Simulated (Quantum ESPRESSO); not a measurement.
# Energy and gap at +3 % biaxial strain: H-BN-H chair, 1 layer

How the rows were computed: Quantum ESPRESSO 7.5 driven by ASE, PBE, GBRV ultrasoft, ESM (bc1); atomic heights clamped; cell area 5.821 Å² at zero strain.

```tsv
strain (%)	energy (meV a cell)	gap on the mesh (eV)
−3	74.76	2.564
−1.5	17.89	2.729
0	0.00	2.879
+1.5	16.76	3.018
```

To predict: What are energy and gap at +3 %, and how stiff is the sheet?

By hand: About zero, E'' = (17.89 + 16.76 − 2 × 0.00)/1.5² = 15.40 meV per %² and E' = (16.76 − 17.89)/3 = −0.38 meV per %. With E = A K ε², where K = (C11 + C22)/2 + C12 (C11 + C12 for a hexagonal sheet), K = 15.40 × 10/(2 × 5.821) × 16.02 = 212 N/m. The parabola gives E(+3 %) = 0.00 + 3 × (−0.38) + 4.5 × 15.40 = 68.2 meV. Continuing the last slope, the gap is 2 × 3.018 − 2.879 = 3.157 eV.

**Check.** E = 64.2 meV and the gap 3.140 eV. The parabola misses by +4.0 meV, too high, since bonds soften under tension. The gap's line misses by +0.017 eV.

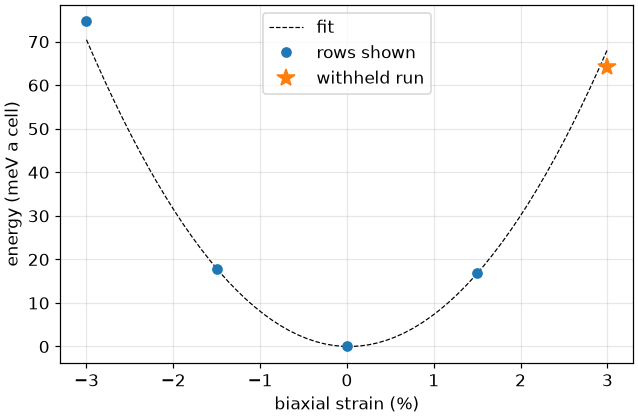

The rows shown, the fit and the withheld run.

Caveats: Clamped heights stiffen sheets with several planes. Semilocal gap, no spin-orbit coupling.

Measured cost: 75 s on 2 MPI ranks of Arm Neoverse V2, shared host (Quantum ESPRESSO, whole script of 5 runs, PBE, BH2N, k-mesh 18×18×1, cutoff 40 Ry).

[Logs are printed without paths, hosts, clocks, repeated set-up lines and the standing remarks that a program may print on its own settings, such as how far it seeks lower states.]
